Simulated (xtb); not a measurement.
# Geometry relaxation, with input and output: CH₃Cl₂Ga (part 1 of 3)

The run: geometry relaxation of CH₃Cl₂Ga. Method and program: GFN2-xTB, ALPB solvent ethylacetate (xtb 6.7.1).

The geometry comes from this level: GFN2-xTB.

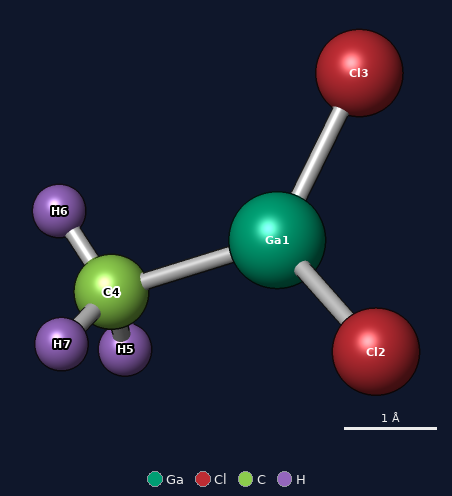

*The input geometry (ball-and-stick view, seen at a tilt; atoms are numbered from 1 in the order of the input). Sticks mark near contacts.*

Bond lengths as drawn: Cl–Ga 2.10 Å, C–Ga 2.04 Å and C–H 1.09 Å.

Input file (coord)
```
$coord
      0.944201658169      1.649296269790      0.000869274017  ga
      4.908506916932      1.785262064456      0.052572180787  cl
     -0.921430458368      5.148691107372     -0.079085038316  cl
     -0.976194721459     -1.692703278872      0.015061117213  c
     -1.140846558698     -2.401785212616     -1.916711413685  h
     -2.866260996787     -1.408564058774      0.786409526763  h
      0.052024160211     -3.080196891356      1.140903250482  h
$end
```

Run on 1 thread of Intel Xeon @ 2.50GHz (Skylake/Cascade Lake), 160 GiB of memory available, shared host.

Launch command:
```bash
xtb coord --ohess tight --gfn 2 --alpb ethylacetate -c 0 --uhf 0 | tee run.log
```

The program's output
```
* xtb version 6.7.1
   ID    Z sym.   atoms
    1   31 ga     1
    2   17 cl     2, 3
    3    6 c      4
    4    1 h      5-7

           -------------------------------------------------
          |                Calculation Setup                |
           -------------------------------------------------

          program call               : xtb coord --ohess tight --gfn 2 --alpb ethylacetate -c 0 --uhf 0
          coordinate file            : coord
          omp threads                :                     1

           -------------------------------------------------
          |                 G F N 2 - x T B                 |
           -------------------------------------------------

      * Hamiltonian:
        H0-scaling (s, p, d)           1.850000    2.230000    2.230000
        zeta-weighting                 0.500000
      * Dispersion:
        s8                             2.700000
        a1                             0.520000
        a2                             5.000000
        s9                             5.000000
      * Repulsion:
        kExp                           1.500000    1.000000
        rExp                           1.000000
      * Coulomb:
        alpha                          2.000000
        third order                    shell-resolved
        anisotropic                    true
        a3                             3.000000
        a5                             4.000000
        cn-shift                       1.200000
        cn-exp                         4.000000
        max-rad                        5.000000

      * Solvation model:               ALPB
        Solvent                        ethylacetate
        Parameter file                 internal GFN2-xTB/ALPB
        Dielectric constant                6.0200E+00
        Reference state                gsolv [1 M gas/solution]
        Free energy shift                  2.4188E-03 Eh       1.5178E+00 kcal/mol
        Temperature                        2.9815E+02 K
        Density                            8.8300E-01 kg/L
        Solvent mass                       7.2106E+01 g/mol
        Interaction kernel             P16
        Born radius scaling (c1)           1.6473E+00
        Born radii integrator          GBOBC
        Born offset                        0.0000E+00 a0       0.0000E+00 AA
        H-bond correction              true
        Ion screening                  false
        Surface tension                    1.0000E-05 Eh       1.5569E+01 dyn/cm
        Grid points                               230 per atom

          ...................................................
          :                      SETUP                      :
          :.................................................:
          :  # basis functions                  37          :
          :  # atomic orbitals                  34          :
          :  # shells                           14          :
          :  # electrons                        24          :
          :  max. iterations                   250          :
          :  Hamiltonian                  GFN2-xTB          :
          :  restarted?                      false          :
          :  GBSA solvation                   true          :
          :  PC potential                    false          :
          :  electronic temp.          300.0000000     K    :
          :  accuracy                    1.0000000          :
          :  -> integral cutoff          0.2500000E+02      :
          :  -> integral neglect         0.1000000E-07      :
          :  -> SCF convergence          0.1000000E-05 Eh   :
          :  -> wf. convergence          0.1000000E-03 e    :
          :  Broyden damping             0.4000000          :
          :  net charge                          0          :
          :  unpaired electrons                  0          :
          ...................................................

 iter      E             dE          RMSdq      gap      omega  full diag
   1    -14.1296950 -0.141297E+02  0.172E+01    4.59       0.0  T
   2    -14.1553731 -0.256781E-01  0.109E+01    4.47       1.0  T
   3    -14.1371462  0.182269E-01  0.454E+00    4.19       1.0  T
   4    -14.1608977 -0.237515E-01  0.748E-01    4.33       1.0  T
   5    -14.1618830 -0.985304E-03  0.451E-01    4.34       1.0  T
   6    -14.1618552  0.277384E-04  0.128E-01    4.32       1.0  T
   7    -14.1619292 -0.739589E-04  0.473E-02    4.35       1.0  T
   8    -14.1619319 -0.270971E-05  0.197E-02    4.34       1.9  T
   9    -14.1619321 -0.251929E-06  0.951E-03    4.34       4.0  T
  10    -14.1619323 -0.122125E-06  0.800E-03    4.34       4.7  T
  11    -14.1619323 -0.398618E-08  0.173E-03    4.34      21.8  T
  12    -14.1619323 -0.106674E-08  0.382E-04    4.34      98.8  T
  13    -14.1619323 -0.758593E-10  0.132E-04    4.34     286.7  T

   *** convergence criteria satisfied after 13 iterations ***

         #    Occupation            Energy/Eh            Energy/eV
      -------------------------------------------------------------
         1        2.0000           -1.0660187             -29.0078
       ...           ...                  ...                  ...
         6        2.0000           -0.4958325             -13.4923
         7        2.0000           -0.4592129             -12.4958
         8        2.0000           -0.4560227             -12.4090
         9        2.0000           -0.4507547             -12.2657
        10        2.0000           -0.4487147             -12.2101
        11        2.0000           -0.4366459             -11.8817
        12        2.0000           -0.4266755             -11.6104 (HOMO)
        13                         -0.2670250              -7.2661 (LUMO)
        14                         -0.1466813              -3.9914
        15                         -0.0124593              -0.3390
        16                         -0.0052699              -0.1434
        17                          0.0101381               0.2759
       ...                                ...                  ...
        34                          1.5807893              43.0155
      -------------------------------------------------------------
                  HL-Gap            0.1596506 Eh            4.3443 eV
             Fermi-level           -0.3468503 Eh           -9.4383 eV

 SCC (total)                   0 d,  0 h,  0 min,  0.009 sec
 SCC setup                      ...        0 min,  0.000 sec (  2.216%)
 Dispersion                     ...        0 min,  0.000 sec (  0.365%)
 classical contributions        ...        0 min,  0.000 sec (  0.088%)
 integral evaluation            ...        0 min,  0.001 sec ( 14.684%)
 iterations                     ...        0 min,  0.005 sec ( 56.224%)
 molecular gradient             ...        0 min,  0.002 sec ( 25.330%)
 printout                       ...        0 min,  0.000 sec (  0.967%)

         :::::::::::::::::::::::::::::::::::::::::::::::::::::
         ::                     SUMMARY                     ::
         :::::::::::::::::::::::::::::::::::::::::::::::::::::
         :: total energy             -14.099925528053 Eh    ::
         :: total w/o Gsasa/hb       -14.091139461383 Eh    ::
         :: gradient norm              0.004292149894 Eh/a0 ::
         :: HOMO-LUMO gap              4.344313559501 eV    ::
         ::.................................................::
         :: SCC energy               -14.161927347848 Eh    ::
         :: -> isotropic ES            0.017585210556 Eh    ::
         :: -> anisotropic ES         -0.001840423202 Eh    ::
         :: -> anisotropic XC          0.001849731061 Eh    ::
         :: -> dispersion             -0.004298968974 Eh    ::
         :: -> Gsolv                  -0.010719253785 Eh    ::
         ::    -> Gelec               -0.001933187115 Eh    ::
         ::    -> Gsasa               -0.010756075068 Eh    ::
         ::    -> Ghb                 -0.000448788309 Eh    ::
         ::    -> Gshift               0.002418796707 Eh    ::
         :: repulsion energy           0.062001819796 Eh    ::
         :: add. restraining           0.000000000000 Eh    ::
         :: total charge              -0.000000000000 e     ::
         :::::::::::::::::::::::::::::::::::::::::::::::::::::

      -----------------------------------------------------------
     |                   =====================                   |
     |                        A N C O P T                        |
     |                   =====================                   |
     |               Approximate Normal Coordinate               |
     |                Rational Function Optimizer                |
      -----------------------------------------------------------
      -----------------------------------------------------------
     |                   =====================                   |
     |                        A N C O P T                        |
     |                   =====================                   |
     |               Approximate Normal Coordinate               |
     |                Rational Function Optimizer                |
      -----------------------------------------------------------

          ...................................................
          :                      SETUP                      :
          :.................................................:
          :   optimization level             tight          :
          :   max. optcycles                   200          :
          :   ANC micro-cycles                  20          :
          :   degrees of freedom                15          :
          :.................................................:
          :   RF solver                   davidson          :
          :   write xtbopt.log                true          :
          :   linear?                        false          :
          :   energy convergence         0.1000000E-05 Eh   :
          :   grad. convergence          0.8000000E-03 Eh/α :
          :   maxmium RF displ.          1.0000000          :
          :   Hlow (freq-cutoff)         0.1000000E-01      :
          :   Hmax (freq-cutoff)         5.0000000          :
          :   S6 in model hess.         20.0000000          :
          ...................................................

generating ANC from exact Hessian ...
Using Lindh-Hessian (1995)
 Shifting diagonal of input Hessian by    9.2575831375424043E-003
 Lowest  eigenvalues of input Hessian
    0.000000    0.000000    0.000000    0.000000    0.000000    0.000000
    0.010000    0.010631    0.012291    0.013150    0.029521    0.031569
    0.065639    0.124105    0.124417    0.170693    0.319773    0.326712
 Highest eigenvalues
    0.170693    0.319773    0.326712    0.718055    1.059918    1.078391

........................................................................
.............................. CYCLE    1 ..............................
........................................................................

 iter      E             dE          RMSdq      gap      omega  full diag
   1    -14.1619323 -0.141619E+02  0.415E-05    4.34       0.0  T
   2    -14.1619323 -0.358469E-11  0.305E-05    4.34    1237.7  T
   3    -14.1619323 -0.596856E-12  0.270E-05    4.34    1398.9  T
     SCC iter.                  ...        0 min,  0.001 sec
     gradient                   ...        0 min,  0.002 sec
 * total energy  :   -14.0999255 Eh     change       -0.3275780E-10 Eh
   gradient norm :     0.0042919 Eh/α   predicted     0.0000000E+00 (-100.00%)
   displ. norm   :     0.0652716 α      lambda       -0.1323044E-03
   maximum displ.:     0.0617616 α      in ANC's #4, #10, #12, ...

........................................................................
.............................. CYCLE    2 ..............................
........................................................................

 iter      E             dE          RMSdq      gap      omega  full diag
   1    -14.1612775 -0.141613E+02  0.426E-01    4.32       0.0  T
   2    -14.1612954 -0.178244E-04  0.189E-01    4.33       1.0  T
   3    -14.1612821  0.132164E-04  0.200E-01    4.32       1.0  T
   4    -14.1613105 -0.283975E-04  0.361E-02    4.33       1.0  T
   5    -14.1613113 -0.751318E-06  0.797E-03    4.33       4.7  T
   6    -14.1613113 -0.379974E-07  0.460E-03    4.33       8.2  T
   7    -14.1613114 -0.308498E-07  0.186E-03    4.33      20.3  T
   8    -14.1613114 -0.339868E-08  0.751E-04    4.33      50.3  T
   9    -14.1613114 -0.320862E-09  0.159E-04    4.33     238.4  T
     SCC iter.                  ...        0 min,  0.003 sec
     gradient                   ...        0 min,  0.002 sec
 * total energy  :   -14.0999949 Eh     change       -0.6941856E-04 Eh
   gradient norm :     0.0005645 Eh/α   predicted    -0.6643540E-04 (  -4.30%)
   displ. norm   :     0.0118252 α      lambda       -0.3723205E-05
   maximum displ.:     0.0088973 α      in ANC's #7, #3, #10, ...

........................................................................
.............................. CYCLE    3 ..............................
........................................................................

 iter      E             dE          RMSdq      gap      omega  full diag
   1    -14.1610422 -0.141610E+02  0.500E-02    4.31       0.0  T
   2    -14.1610426 -0.463374E-06  0.343E-02    4.32       1.1  T
   3    -14.1610424  0.208320E-06  0.165E-02    4.31       2.3  T
   4    -14.1610429 -0.480199E-06  0.262E-03    4.32      14.4  T
   5    -14.1610429 -0.444363E-09  0.240E-03    4.32      15.8  T
   6    -14.1610429 -0.459803E-08  0.960E-04    4.32      39.4  T
   7    -14.1610429 -0.771045E-09  0.692E-04    4.32      54.6  T
     SCC iter.                  ...        0 min,  0.002 sec
     gradient                   ...        0 min,  0.002 sec
 * total energy  :   -14.0999965 Eh     change       -0.1515717E-05 Eh
   gradient norm :     0.0003844 Eh/α   predicted    -0.1860790E-05 (  22.77%)
   displ. norm   :     0.0062158 α      lambda       -0.8326935E-06
   maximum displ.:     0.0044367 α      in ANC's #1, #7, #2, ...

........................................................................
.............................. CYCLE    4 ..............................
........................................................................

 iter      E             dE          RMSdq      gap      omega  full diag
   1    -14.1611016 -0.141611E+02  0.218E-02    4.32       0.0  T
   2    -14.1611016 -0.284838E-07  0.147E-02    4.32       2.6  T
   3    -14.1611015  0.590359E-07  0.444E-03    4.32       8.5  T
   4    -14.1611016 -0.764079E-07  0.240E-03    4.32      15.7  T
   5    -14.1611016 -0.193056E-08  0.116E-03    4.32      32.6  T
   6    -14.1611016 -0.136190E-08  0.421E-04    4.32      89.7  T
   7    -14.1611016 -0.221752E-09  0.237E-04    4.32     159.3  T
     SCC iter.                  ...        0 min,  0.002 sec
     gradient                   ...        0 min,  0.002 sec
 * total energy  :   -14.0999969 Eh     change       -0.4605746E-06 Eh
   gradient norm :     0.0001364 Eh/α   predicted    -0.4178674E-06 (  -9.27%)
   displ. norm   :     0.0074586 α      lambda       -0.5033455E-06
   maximum displ.:     0.0057612 α      in ANC's #1, #2, #7, ...

   *** GEOMETRY OPTIMIZATION CONVERGED AFTER 4 ITERATIONS ***

------------------------------------------------------------------------
 total energy gain   :        -0.0000714 Eh       -0.0448 kcal/mol
 total RMSD          :         0.0260436 a0        0.0138 Å
 total power (kW/mol):        -0.0468618 (step)   -7.4218 (real)
------------------------------------------------------------------------

 ANCopt (total)                0 d,  0 h,  0 min,  0.025 sec
 optimizer setup                ...        0 min,  0.000 sec (  0.261%)
 model hessian                  ...        0 min,  0.000 sec (  0.682%)
 ANC generation                 ...        0 min,  0.000 sec (  0.359%)
 coordinate transformation      ...        0 min,  0.000 sec (  0.100%)
 single point calculation       ...        0 min,  0.024 sec ( 95.996%)
 optimization log               ...        0 min,  0.000 sec (  0.867%)
 hessian update                 ...        0 min,  0.000 sec (  0.077%)
 rational function              ...        0 min,  0.000 sec (  0.938%)

================
 final structure:
================
$coord
        0.93651254992332        1.63190012102818       -0.00420888156359      ga
        4.91654210128195        1.82772770128911        0.05635380804671      cl
       -0.89162744104297        5.17261365908196       -0.07619677469562      cl
       -0.98549105085046       -1.71008333732257        0.01368317038193      c
       -1.15338005187074       -2.41520376979600       -1.92083112064930      h
       -2.87286154869887       -1.41314153889893        0.79089986131322      h
        0.05030544125777       -3.09381283538175        1.14031883442764      h
$end

 Bond Distances (Angstroems)
 ---------------------------
Ga1-Cl2=2.1089       Ga1-Cl3=2.1090       Ga1-C4=2.0401        Cl2-Ga1=2.1089       Cl3-Ga1=2.1090       C4-Ga1=2.0401
C4-H5=1.0932         C4-H6=1.0915         C4-H7=1.0918         H5-C4=1.0932         H6-C4=1.0915         H7-C4=1.0918
 C  H  Rav=1.0922 sigma=0.0007  Rmin=1.0915  Rmax=1.0932     3
 Ga C  Rav=2.0401 sigma=0.0000  Rmin=2.0401  Rmax=2.0401     1
 Ga Cl Rav=2.1090 sigma=0.0000  Rmin=2.1089  Rmax=2.1090     2

 selected bond angles (degree)
```

Cost: the xtb run behind this (7 atoms in its input) took 0.34 s on one thread of Intel Xeon Platinum 8259CL (Skylake/Cascade Lake). The machine was shared with other jobs.
